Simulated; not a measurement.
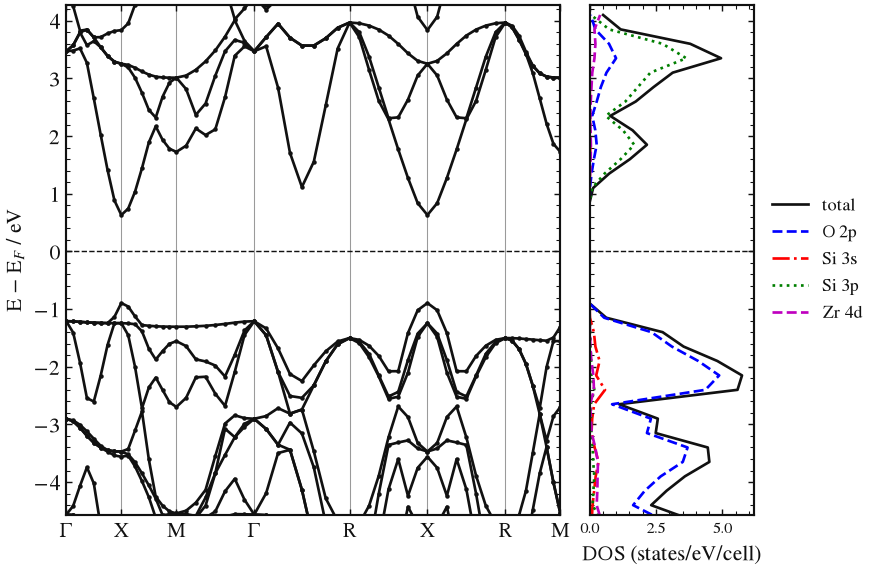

(Drawn from a calculation with the program.)

Band structure and density of states. Energies are counted from the Fermi level. The path runs straight from each named point to the next. The partial curves are projected on Löwdin-orthogonalised atomic shells.

### What lattice type does the k path imply?

A simple cubic lattice: the path Γ–X–M–Γ–R–X–R–M runs through the special points of its Brillouin zone.

This input was run:

```
crystal:
  lattice:
    - [3.804336, 0.0, 0.0]
    - [0.0, 3.804336, 0.0]
    - [0.0, 0.0, 3.804336]
  atoms:
    - { symbol: Zr, position: [0.0, 0.0, 0.0] }
    - { symbol: Si, position: [0.5, 0.5, 0.5] }
    - { symbol: O, position: [0.5, 0.0, 0.0] }
    - { symbol: O, position: [0.0, 0.5, 0.0] }
    - { symbol: O, position: [0.0, 0.0, 0.5] }
  symmetry: { tolerance: 0.0003 }
kpoints:
  mp_grid: { grid: [7, 7, 7], shift: [0, 0, 0] }
  band_path:
    path:
      - [0.0, 0.0, 0.0]
      - [0.0, 0.5, 0.0]
      - [0.5, 0.5, 0.0]
      - [0.0, 0.0, 0.0]
      - [0.5, 0.5, 0.5]
      - [0.0, 0.5, 0.0]
      - [0.5, 0.5, 0.5]
      - [0.5, 0.5, 0.0]
    npoints: 8
magnetization:
  spin_polarized: false
scf:
  occupations: { method: fermi_dirac }
  lower_state_search: "off"
  max_iter: 200
hamiltonian:
  pseudopotentials: { kind: paw }
  xc: r2scan
basis:
  ecutwfc: 500
  fft_grid_basis: typed
output:
  forces: true
  stress: true
  eigenvalues: true
  bader: true
  populations: true
  elf: true
  write_potential: true
  volumetric_format: npy
  dos:
    e_range: [-12, 8]
    de: 0.05
    projected: { site_lists: { O: [O], Si: [Si], Zr: [Zr] } }
checkpoint:
  read: saved_state
```

### Read off the fundamental gap and say whether it is direct.

The material is gapped. The gap along this path is 1.53 eV and direct: both edges lie at X.

### Which states form the band edges?

By projected weight, the top eV of the valence band is O 2p (85 %); the bottom eV of the conduction band is Si 3p (80 %).

### How many bands meet at the valence-band top?

The top valence level at X is a single band, not degenerate (spin aside).

The structure was built from a prototype or by substitution, so it need not be a known phase. The cell is at 62 GPa in this functional.

Cost: the run behind this (5 atoms in its input) took 38 s on one thread (processor not recorded). The program was a development build.
